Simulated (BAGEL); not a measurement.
# CH5GaS (SMILES [CH3][GaH][SH]): PBE0/cc-pVDZ (density fitting with qzvpp-jkfit)

Aim: the energy change on altering one bond length of CH5GaS at PBE0/cc-pVDZ (density fitting with qzvpp-jkfit), from 2 runs. 

Program for the calculation: BAGEL 1.2.2.

3 further runs of the same task are left out: 1 that didn't finish, 2 set aside as unsound or not needed.

### 1 Starting point

CH5GaS: 8 atoms, total charge 0, spin state singlet. SMILES: `[CH3][GaH][SH]`. The coordinates come from a PBE0-D4/def2-TZVP relaxation. This is one conformer, not always the lowest.

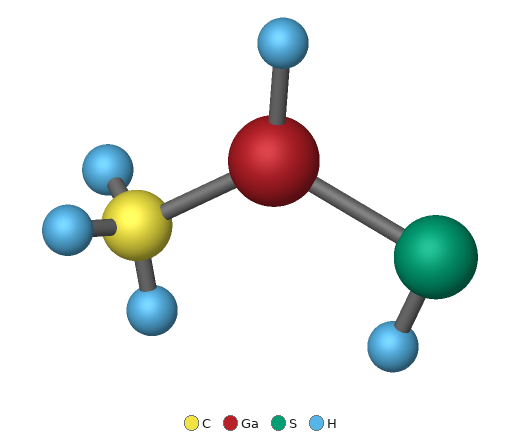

Viewed from a chosen angle; carbon yellow, gallium red, sulfur teal, hydrogen blue.

### 2 The energy at PBE0/cc-pVDZ (density fitting with qzvpp-jkfit)

calc.json reads:

```json
{ "bagel" : [

{
  "title" : "molecule",
  "basis" : "cc-pvdz.json",
  "df_basis" : "qzvpp-jkfit",
  "angstrom" : true,
  "geometry" : [
    { "atom" : "C", "xyz" : [      -0.822600,       0.630300,      -0.510700 ] },
    { "atom" : "Ga", "xyz" : [       0.973600,       0.037600,       0.003700 ] },
    { "atom" : "S", "xyz" : [       1.217500,      -1.725900,       1.309100 ] },
    { "atom" : "H", "xyz" : [      -0.967200,       1.675400,      -0.226100 ] },
    { "atom" : "H", "xyz" : [      -1.600900,       0.027200,      -0.042900 ] },
    { "atom" : "H", "xyz" : [      -0.936300,       0.569300,      -1.596000 ] },
    { "atom" : "H", "xyz" : [       2.326300,       0.695600,      -0.424400 ] },
    { "atom" : "H", "xyz" : [      -0.098200,      -1.966600,       1.431400 ] }
  ]
},

{ "title" : "ks", "xc_func" : "pbe0" },

{ "title" : "print", "file" : "orbitals.molden", "orbitals" : true }

]}
```

The basis set cc-pVDZ is read from a file made from the Basis Set Exchange's data (not shown).

Launch:

```sh
$ BAGEL_NUM_THREADS=1 BAGEL calc.json > calc.out
```

Output:

```text
* using 1 threads per process

  ===============================================================
  ===============================================================

  *** Geometry ***

  { "atom" : "C", "xyz" : [     -1.554489,      1.191094,     -0.965083 ] },
  { "atom" : "Ga", "xyz" : [      1.839837,      0.071054,      0.006992 ] },
  { "atom" : "S", "xyz" : [      2.300742,     -3.261478,      2.473840 ] },
  { "atom" : "H", "xyz" : [     -1.827743,      3.166047,     -0.427267 ] },
  { "atom" : "H", "xyz" : [     -3.025263,      0.051401,     -0.081069 ] },
  { "atom" : "H", "xyz" : [     -1.769351,      1.075821,     -3.016003 ] },
  { "atom" : "H", "xyz" : [      4.396070,      1.314493,     -0.802000 ] },
  { "atom" : "H", "xyz" : [     -0.185571,     -3.716335,      2.704954 ] },

  Number of auxiliary basis functions:      559

  Since a DF basis is specified, we compute 2- and 3-index integrals:
    o Being stored without compression. Storage requirement is 0.032 GB

  Number of basis functions:       84
  Number of electrons      :       58

    * METHOD: MOLECULE                             0.90

  *** Kohn-Sham DFT ***

    * Removing 13496 points whose weight is below 1.00e-10
    * Grid points: 105752

  === Nuclear Repulsion ===
   246.8899367676

       - DIIS with orbital gradients will be used.

  === KS iteration (pbe0 / cc-pvdz.json) ===
      0      -2343.05093014          0.07206572           1.02
      1      -2240.68589337          0.23519450           0.92
      2      -2340.05522613          0.07798334           0.87
      3      -2255.41417479          0.28648301           0.86
      4      -2338.68556128          0.10532599           0.91
      5      -2318.65099583          0.29204825           0.97
      6      -2327.98575578          0.25751324           0.82
      7      -2320.95763618          0.29205272           0.85
      8      -2330.34483811          0.09922139           0.81
      9      -2351.80487306          0.09530279           0.75
     10      -2346.06776106          0.11397986           0.83
     11      -2362.22626385          0.04665479           0.90
     12      -2363.62498931          0.01204799           0.96
     13      -2363.67949687          0.00707820           0.82
     14      -2363.71684018          0.00105088           0.94
     15      -2363.71762204          0.00033500           0.88
     16      -2363.71768292          0.00007013           0.90
     17      -2363.71768581          0.00001770           1.06
     18      -2363.71768603          0.00000393           1.04
     19      -2363.71768604          0.00000098           1.04
     20      -2363.71768604          0.00000047           1.03
     21      -2363.71768604          0.00000015           1.00
     22      -2363.71768604          0.00000004           0.97
     23      -2363.71768604          0.00000002           0.96
     24      -2363.71768604          0.00000000           0.94
    * SCF iteration converged.

    * Permanent dipole moment:
           (    0.665163,    -0.385920,     0.312530) a.u.

    * METHOD: KS                                  24.55

    * METHOD: PRINT                                0.01

  ===============================================================
```

It took 26 s on 1 thread of Intel Xeon at 2.50GHz (Skylake/Cascade Lake), shared host; peak memory 0.46 GiB.

### 3 The distorted shape

dft.json reads:

```json
{ "bagel": [

{
  "title": "molecule",
  "basis": "cc-pvdz.json",
  "df_basis": "qzvpp-jkfit",
  "angstrom": true,
  "geometry": [
    { "atom": "C", "xyz": [   -0.625229,    0.666408,   -0.529047 ] },
    { "atom": "Ga", "xyz": [    1.170971,    0.073708,   -0.014647 ] },
    { "atom": "S", "xyz": [    1.414871,   -1.689792,    1.290753 ] },
    { "atom": "H", "xyz": [   -0.769829,    1.711508,   -0.244447 ] },
    { "atom": "H", "xyz": [   -1.403529,    0.063308,   -0.061247 ] },
    { "atom": "H", "xyz": [   -0.738929,    0.605408,   -1.614347 ] },
    { "atom": "H", "xyz": [    2.523671,    0.731708,   -0.442747 ] },
    { "atom": "H", "xyz": [   -0.098200,   -1.966600,    1.431400 ] }
  ]
},
{
  "title": "ks",
  "xc_func": "pbe0"
},
{
  "title": "print",
  "file": "orbitals.molden",
  "orbitals": true
}

]}
```

The basis set cc-pVDZ is read from a file made from the Basis Set Exchange's data (not shown).

Launch:

```sh
$ BAGEL_NUM_THREADS=1 BAGEL dft.json > dft.out
```

Output:

```text
* using 1 threads per process

  ===============================================================
  ===============================================================

  *** Geometry ***

  { "atom" : "C", "xyz" : [     -1.181512,      1.259329,     -0.999754 ] },
  { "atom" : "Ga", "xyz" : [      2.212814,      0.139288,     -0.027679 ] },
  { "atom" : "S", "xyz" : [      2.673719,     -3.193244,      2.439170 ] },
  { "atom" : "H", "xyz" : [     -1.454766,      3.234281,     -0.461938 ] },
  { "atom" : "H", "xyz" : [     -2.652285,      0.119635,     -0.115740 ] },
  { "atom" : "H", "xyz" : [     -1.396373,      1.144055,     -3.050674 ] },
  { "atom" : "H", "xyz" : [      4.769047,      1.382728,     -0.836671 ] },
  { "atom" : "H", "xyz" : [     -0.185571,     -3.716335,      2.704954 ] },

  Number of auxiliary basis functions:      559

  Since a DF basis is specified, we compute 2- and 3-index integrals:
    o Being stored without compression. Storage requirement is 0.032 GB

  Number of basis functions:       84
  Number of electrons      :       58

    * METHOD: MOLECULE                             0.87

  *** Kohn-Sham DFT ***

    * Removing 13329 points whose weight is below 1.00e-10
    * Grid points: 105919

  === Nuclear Repulsion ===
   245.8037920965

       - DIIS with orbital gradients will be used.

  === KS iteration (pbe0 / cc-pvdz.json) ===
      0      -2343.20841337          0.07135599           0.75
      1      -2241.83845615          0.20145941           0.93
      2      -2339.79839843          0.07748636           0.86
      3      -2313.30372549          0.28822787           0.93
      4      -2335.88234865          0.13420365           0.96
      5      -2348.34145835          0.13201224           0.93
      6      -2350.76966430          0.08168931           0.93
      7      -2360.85635560          0.06485745           0.99
      8      -2347.56003680          0.10709449           0.99
      9      -2363.52471648          0.01562888           0.93
     10      -2363.65795495          0.00877559           0.94
     11      -2363.70136143          0.00216790           0.93
     12      -2363.70440426          0.00091235           0.94
     13      -2363.70497389          0.00032003           0.87
     14      -2363.70508633          0.00008581           0.84
     15      -2363.70509217          0.00002045           0.82
     16      -2363.70509228          0.00001548           0.90
     17      -2363.70509240          0.00000289           0.95
     18      -2363.70509240          0.00000063           1.05
     19      -2363.70509240          0.00000015           0.84
     20      -2363.70509240          0.00000005           0.95
     21      -2363.70509240          0.00000002           0.92
     22      -2363.70509240          0.00000000           0.91
    * SCF iteration converged.

    * Permanent dipole moment:
           (    0.644274,    -0.392448,     0.316520) a.u.

    * METHOD: KS                                  22.69

    * METHOD: PRINT                                0.02

  ===============================================================
```

Wall time 24 s (1 thread of Intel Xeon at 2.50GHz (Skylake/Cascade Lake), shared host); peak memory 0.46 GiB.

### 4 Results

At PBE0/cc-pVDZ (density fitting with qzvpp-jkfit):

| quantity | value |
| --- | --- |
| first shape: total energy | -2363.71769 Eh |
| first shape: dipole moment | 2.11 D |
| first shape: HOMO energy | -7.42 eV |
| first shape: LUMO energy | -0.97 eV |
| first shape: HOMO–LUMO gap | 6.44 eV |
| distorted shape: total energy | -2363.70509 Eh |
| distorted shape: dipole moment | 2.08 D |
| distorted shape: HOMO energy | -7.40 eV |
| distorted shape: LUMO energy | -0.96 eV |
| distorted shape: HOMO–LUMO gap | 6.43 eV |
| energy change with the S3–H8 bond stretched from 1.343 to 1.545 Å | 0.343 eV |

**Reading.** With the S3–H8 bond stretched from 1.343 to 1.545 Å the energy rises by 0.34 eV (33.1 kJ/mol). The first shape isn't relaxed at this level, so the change isn't measured from a minimum.
